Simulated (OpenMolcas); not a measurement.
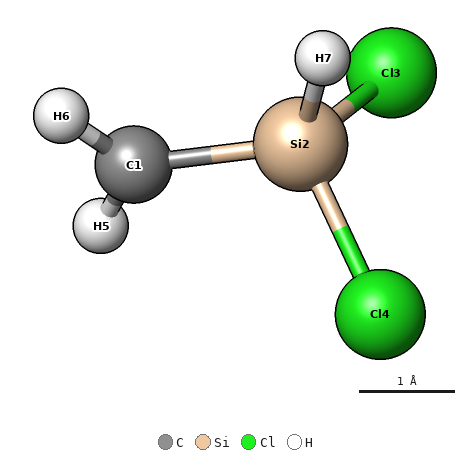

Figure 1. The structure (ball-and-stick view, seen at a tilt; atoms are numbered from 1 in the order of the input). Bond lengths as drawn: Cl–Si 2.05 Å, C–H 1.08 to 1.09 Å, C–Si 1.82 Å and H–Si 1.48 Å.

Run report: CH$_{3}$Cl$_{2}$Si, single-point calculation (part 1 of 3)

The run: single-point calculation of CH$_{3}$Cl$_{2}$Si, multiplicity 2, SMILES [CH2][SiH](Cl)Cl. Method and program: CASSCF/ANO-RCC-VDZP, DKH2 (OpenMolcas 26.06).

The geometry comes from this level: PBE0-D4/def2-TZVP.

## Input file
```
* CH3Cl2Si CASSCF

&GATEWAY
  Coord=mol.xyz
  Basis=ANO-RCC-MB
  Group=NoSym

&SEWARD

&RASSCF
  FileOrb=$CurrDir/step1.RasOrb
  Alter=2
  1 20 28
  1 30 33
  Spin=2
  Nactel=3 0 0
  Inactive=27
  Ras2=3
  OrbListing=Nothing
>>> COPY $Project.RunFile RUNFIL1
>>> COPY $Project.RasOrb INPORB

&GATEWAY
  Coord=mol.xyz
  Basis=ANO-RCC-VDZP
  Group=NoSym
  RICD

&SEWARD
>>> COPY $Project.RunFile RUNFIL2

&EXPBAS

&RASSCF
  FileOrb=$Project.ExpOrb
  Spin=2
  Nactel=3 0 0
  Inactive=27
  Ras2=3
  OrbListing=Nothing
```

## File mol.xyz
```
7

C     -0.692700     0.892600     0.197500
Si     0.466300    -0.499500    -0.003900
Cl     1.593800    -0.235400    -1.694300
Cl    -0.574000    -2.252500    -0.209200
H     -1.447700     1.127200    -0.545500
H     -0.668800     1.540600     1.067500
H      1.384500    -0.641000     1.142000
```

Launch command:
```bash
export MOLCAS_MEM=1860
pymolcas step2.inp > step2.log
```

## Log
```
--- Start Module: gateway ---

                                              &GATEWAY

                       available to each process: 1.9 GB of memory, 1 thread

++    Symmetry information:
      ---------------------

                    Character Table for C1

                             E
                    a        1  x, y, xy, Rz, z, xz, Ry, yz, Rx, I
--

++    Basis set information:
      ----------------------

      Basis set label: C.ANO-RCC...2S1P.

      Electronic valence basis set:
      ------------------
      Associated Effective Charge   6.000000 au
      Associated Actual Charge      6.000000 au
      Nuclear Model: Point charge

      Shell  nPrim  nBasis  Cartesian Spherical Contaminant
         s      14       2        X
         p       9       1        X

      Basis set label: SI.ANO-RCC...3S2P.

      Electronic valence basis set:
      ------------------
      Associated Effective Charge  14.000000 au
      Associated Actual Charge     14.000000 au
      Nuclear Model: Point charge

      Shell  nPrim  nBasis  Cartesian Spherical Contaminant
         s      17       3        X
         p      12       2        X

      Basis set label: CL.ANO-RCC...3S2P.

      Electronic valence basis set:
      ------------------
      Associated Effective Charge  17.000000 au
      Associated Actual Charge     17.000000 au
      Nuclear Model: Point charge

      Shell  nPrim  nBasis  Cartesian Spherical Contaminant
         s      17       3        X
         p      12       2        X

      Basis set label: H.ANO-RCC...1S.

      Electronic valence basis set:
      ------------------
      Associated Effective Charge   1.000000 au
      Associated Actual Charge      1.000000 au
      Nuclear Model: Point charge

      Shell  nPrim  nBasis  Cartesian Spherical Contaminant
         s       8       1        X
--

++    Molecular structure info:
      -------------------------

                    ************************************************
                    **** Cartesian Coordinates / bohr, angstrom ****
                    ************************************************

     Center  Label                x              y              z                     x              y              z
        1      C1              -1.309013       1.686770       0.373221             -0.692700       0.892600       0.197500
        2      SI2              0.881179      -0.943918      -0.007370              0.466300      -0.499500      -0.003900
        3      CL3              3.011845      -0.444842      -3.201763              1.593800      -0.235400      -1.694300
        4      CL4             -1.084703      -4.256608      -0.395331             -0.574000      -2.252500      -0.209200
        5      H5              -2.735757       2.130099      -1.030846             -1.447700       1.127200      -0.545500
        6      H6              -1.263849       2.911312       2.017283             -0.668800       1.540600       1.067500
        7      H7               2.616326      -1.211314       2.158067              1.384500      -0.641000       1.142000

                    ***************************************
                    *    InterNuclear Distances / bohr    *
                    ***************************************

               1 C1            2 SI2           3 CL3           4 CL4           5 H5            6 H6
    1 C1       0.000000
    2 SI2      3.444171        0.000000
    3 CL3      5.999508        3.872075        0.000000
    4 CL4      5.997060        3.871579        6.259979        0.000000
    5 H5       2.050254        4.855853        6.661691        6.627208        0.000000
    6 H6       2.050484        4.854190        7.535500        7.565175        3.473887        0.000000
    7 H7       5.195465        2.787715        5.428784        5.430586        7.069582        5.663182

               7 H7
    7 H7       0.000000

                    *******************************************
                    *    InterNuclear Distances / angstrom    *
                    *******************************************

               1 C1            2 SI2           3 CL3           4 CL4           5 H5            6 H6
    1 C1       0.000000
    2 SI2      1.822577        0.000000
    3 CL3      3.174803        2.049014        0.000000
    4 CL4      3.173507        2.048751        3.312638        0.000000
    5 H5       1.084948        2.569607        3.525215        3.506968        0.000000
    6 H6       1.085069        2.568727        3.987615        4.003318        1.838302        0.000000
    7 H7       2.749322        1.475195        2.872789        2.873742        3.741062        2.996827

               7 H7
    7 H7       0.000000

                    **************************************
                    *    Valence Bond Angles / degree    *
                    **************************************
                          Atom centers                 Phi
                      5 H5       1 C1       6 H6       115.80
--

            Nuclear Potential Energy            261.78914372 au

--- Stop Module: gateway /rc=_RC_ALL_IS_WELL_ ---

--- Start Module: seward ---

                                              &SEWARD

                       available to each process: 1.9 GB of memory, 1 thread

               SEWARD will generate:
                  Multipole Moment integrals up to order  2
                  Kinetic Energy integrals
                  Nuclear Attraction integrals (point charge)
                  One-Electron Hamiltonian integrals
                  Velocity integrals
                  Relativistic Douglas-Kroll-Hess integrals:
                    - Parametrization         : EXP
                    - DKH order of Hamiltonian: 2
                    - DKH order of Properties : 0
                         - multipole moment operators
                         - electric potential operators
                         - contact operators
                  Orbital angular momentum around (  0.6636  -1.4761  -1.0479 )
                  Velocity quadrupole around (  0.6636  -1.4761  -1.0479 )
                  Atomic mean-field integrals
                  Two-Electron Repulsion integrals

                   Integrals are discarded if absolute value <: 1.00E-14
                   Integral cutoff threshold is set to       <: 1.00E-16

            Nuclear Potential Energy            261.78914372 au

      Basis set specifications :
      Symmetry species         a
      Basis functions           35

--- Stop Module: seward /rc=_RC_ALL_IS_WELL_ ---
--- Module seward spent 3 seconds ---

--- Start Module: rasscf ---

                                              &RASSCF

                       available to each process: 1.9 GB of memory, 1 thread

      Header of the ONEINT file:
      --------------------------

      OrdInt status: non-squared

      Cartesian coordinates in angstrom:
      -----------------------------------------------------
      No.  Label        X            Y            Z
      -----------------------------------------------------
       1   C1        -0.69270000   0.89260000   0.19750000
       2   SI2        0.46630000  -0.49950000  -0.00390000
       3   CL3        1.59380000  -0.23540000  -1.69430000
       4   CL4       -0.57400000  -2.25250000  -0.20920000
       5   H5        -1.44770000   1.12720000  -0.54550000
       6   H6        -0.66880000   1.54060000   1.06750000
       7   H7         1.38450000  -0.64100000   1.14200000
      -----------------------------------------------------
      Nuclear repulsion energy =  261.78914372

++    Wave function specifications:
      -----------------------------

      Number of closed shell electrons          54
      Number of electrons in active shells       3
      Max number of holes in RAS1 space          0
      Max nr of electrons in RAS3 space          0
      Number of inactive orbitals               27
      Number of active orbitals                  3
      Number of secondary orbitals               5
      Spin quantum number                      0.5
      State symmetry                             1
--

++    Orbital specifications:
      -----------------------

      Symmetry species                           1
                                                 a
      Frozen orbitals                            0
      Inactive orbitals                         27
      Active orbitals                            3
      RAS1 orbitals                              0
      RAS2 orbitals                              3
      RAS3 orbitals                              0
      Secondary orbitals                         5
      Deleted orbitals                           0
      Number of basis functions                 35
--

++    CI expansion specifications:
      ----------------------------

      Number of CSFs                             8
      Number of determinants                     9
      Number of root(s) required                 1
      Root chosen for geometry opt.              1
      CI root used                               1

      highest root included in the CI            1
      max. size of the explicit Hamiltonian      8
--

++    Optimization specifications:
      ----------------------------

      RASSCF algorithm: Conventional
      Maximum number of macro iterations       200
      Maximum number of SX iterations          100
      Threshold for RASSCF energy            1.000E-08
      Threshold for max MO rotation          1.000E-01
      Threshold for max BLB element          1.000E-04
      Level shift parameter                  5.000E-01
      Make Quasi-Newton update
--

      The MO-coefficients are taken from the file:
      step1.RasOrb
      Title: RASSCF canonical orbitals for CASPT2

      Total molecular charge    0.00

      Molecular orbitals exchanged:
        In symmetry  1 :  20  28
        In symmetry  1 :  30  33

      ************************************************************************************************************************
      *                                            Wave function control section                                             *
      ************************************************************************************************************************

                                         RASSCF iterations: Energy and convergence statistics
                                         ----------------------------------------------------

          iter iter root      energy       change     param      element    value   shift minimum  type update hh:mm:ss
 Nr of preliminary CI iterations:   1
      Total energies have been shifted. Add                -1000.00 au
        1   1    5    1  -250.84044579    0.00E+00   3.77E-01*  22  28 1  8.05E-04*  0.22   0.00    SX    NO    0:00:00
        2   1    6    1  -250.84738763   -6.94E-03*  1.57E-01*  30  32 1 -3.92E-03*  0.22   0.00    SX    NO    0:00:00
        3   1    6    1  -250.85206889   -4.68E-03* -6.04E-02   30  32 1 -2.51E-03*  0.22   0.00    SX    NO    0:00:00
        4   1    6    1  -250.85293890   -8.70E-04*  2.72E-02   27  30 1 -1.81E-03*  0.22   0.00    SX    NO    0:00:00
        5   1    6    1  -250.85313246   -1.94E-04*  2.34E-02   27  30 1 -1.45E-03*  0.22   1.94    LS   YES    0:00:00
        6   1    6    1  -250.85319393   -6.15E-05*  6.27E-03   28  32 1 -1.35E-03*  0.22   1.11    QN   YES    0:00:00
        7   1    5    1  -250.85320163   -7.70E-06*  3.62E-03   28  32 1 -5.62E-04*  0.22   1.58    LS   YES    0:00:00
        8   1    5    1  -250.85320284   -1.21E-06*  1.44E-03   28  33 1  4.84E-04*  0.22   1.01    QN   YES    0:00:00
        9   1    5    1  -250.85320345   -6.12E-07*  6.90E-04   28  33 1  2.38E-04*  0.22   1.48    LS   YES    0:00:00
       10   1    5    1  -250.85320352   -7.22E-08* -5.76E-04   28  33 1  1.20E-04*  0.22   1.00    QN   YES    0:00:00
       11   1    4    1  -250.85320359   -7.30E-08* -3.39E-04   27  33 1 -4.53E-05   0.22   1.59    LS   YES    0:00:00
       12   1    4    1  -250.85320361   -1.17E-08*  5.46E-05   28  35 1  2.36E-05   0.22   1.00    QN   YES    0:00:00
       13   1    4    1  -250.85320361   -2.81E-09  -4.14E-05   27  33 1 -1.21E-05   0.22   1.67    QN   YES    0:00:00
      Convergence after 13 iterations
       14   1    4    1  -250.85320361   -6.49E-10  -4.14E-05   27  33 1 -2.19E-06   0.22   1.67    QN   YES    0:00:00

      ************************************************************************************************************************
                                                      Wave function printout:
                       occupation of active orbitals, and spin coupling of open shells (u,d: Spin up or down)
      ************************************************************************************************************************

      Note: transformation to natural orbitals
      has been made, which may change the order of the CSFs.

      printout of CI-coefficients larger than  0.05 for root  1
      energy=   -1250.853204
      conf/sym  111     Coeff  Weight
             1  2u0   0.99417 0.98838
             8  0u2   0.10769 0.01160

      Natural orbitals and occupation numbers for root  1
      sym 1:   1.976784   1.000000   0.023215

      ************************************************************************************************************************
      *                                                    Final results                                                     *
      ************************************************************************************************************************

++    Final optimization conditions:
      ------------------------------

      Average CI energy                           -1250.85320361
      RASSCF energy for state  1                  -1250.85320361
      Super-CI energy                                -0.00000000
      RASSCF energy change                           -0.00000000
      Max change in MO coefficients              -2.647E-05
      Max non-diagonal density matrix element    -4.138E-05
      Maximum BLB matrix element                 -2.191E-06
      (orbital pair  27,  33 in symmetry   1)
      Norm of electronic gradient            5.380E-06
--

      Final state energy(ies):
      ------------------------

::    RASSCF root number  1 Total energy:  -1250.85320361
      Von Neumann Entropy (Root   1) =  0.59127

      Mulliken population analysis for root number:  1
      -----------------------------------------------

++    Molecular charges:
      ------------------

      Mulliken charges per centre
      ---------------------------

                C1      SI2     CL3     CL4     H5      H6      H7
      Total    6.5276 13.1076 17.3372 17.3371  0.8306  0.8346  1.0252

      N-E     -0.5276  0.8924 -0.3372 -0.3371  0.1694  0.1654 -0.0252

      Total electronic charge=   57.000000

      Total            charge=   -0.000000
--

      Expectation values of various properties for root number:  1
      -----------------------------------------------------------

++    Molecular properties:
      ---------------------

      Charge (e):
                      =   -0.0000
      Dipole Moment (debye):
      Origin of the operator (angstrom)=    0.3511   -0.7811   -0.5545
                   X= -5.6015E-01               Y=  2.1385E+00               Z=  2.0890E+00           Total=  3.0415E+00
      Quadrupole Moment (debye*angstrom):
      Origin of the operator (angstrom)=    0.3511   -0.7811   -0.5545
                  XX= -5.1853E+01              XY= -3.3945E+00              XZ=  2.3298E+00              YY= -5.1265E+01
                  YZ=  2.3002E+00              ZZ= -5.0143E+01
      In traceless form (debye*angstrom)
                  XX= -1.1488E+00              XY= -5.0917E+00              XZ=  3.4946E+00              YY= -2.6700E-01
                  YZ=  3.4503E+00              ZZ=  1.4158E+00
--

      Mulliken spin population analysis for root number:  1
      ---------------------------------------------------

++    Molecular charges:
      ------------------

      Mulliken spin population per centre
      ---------------------------

                C1      SI2     CL3     CL4     H5      H6      H7
      Total    0.9553  0.0232  0.0140  0.0133  0.0000  0.0000 -0.0058

      Total electronic spin=    1.000000
--

      LoProp population analysis for root number:  1
      -----------------------------------------------

++    LoProp analysis:
      ----------------

++    Static properties:
      ------------------

      LoProp Charges per center

                   C1       SI2      CL3      CL4      H5       H6       H7
      Nuclear      6.0000  14.0000  17.0000  17.0000   1.0000   1.0000   1.0000
      Electronic  -6.3763 -13.3047 -17.2495 -17.2493  -0.8823  -0.8833  -1.0545

      Total       -0.3763   0.6953  -0.2495  -0.2493   0.1177   0.1167  -0.0545
--

      Natural Bond Order analysis for root number:  1
```

The OpenMolcas run behind this (7 atoms in its input) took 19 s of wall time on one thread of AMD EPYC 7R43 (Zen 3). The host was shared with other jobs, which can slow a run.
